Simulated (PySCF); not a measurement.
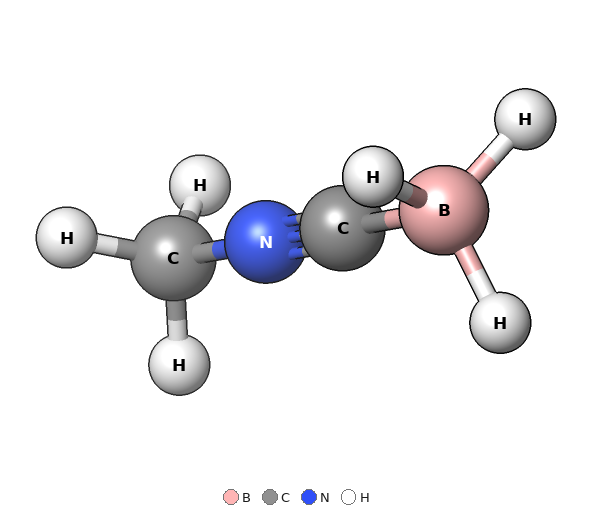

Rendered structure (ball-and-stick style). Multiple sticks mark multiple bonds (one Kekulé form).

Computed geometry: PBE0-D3(BJ)/def2-SVP optimisation. No frequency run is at hand to confirm it as a minimum.

Q: Which formula does it have?

A: C₂H₆BN, 10 atoms: 2 carbon, 6 hydrogen, 1 boron and 1 nitrogen.

Q: Give the symmetry (Schoenflies symbol).

A: C3v.

Run time: the PBE0-D3(BJ)/def2-SVP geometry optimisation behind this (10 atoms in its input) took 7.3 s (wall time) on one thread of Arm Neoverse V1, with a peak memory of 0.41 GiB. The host was shared with other jobs.
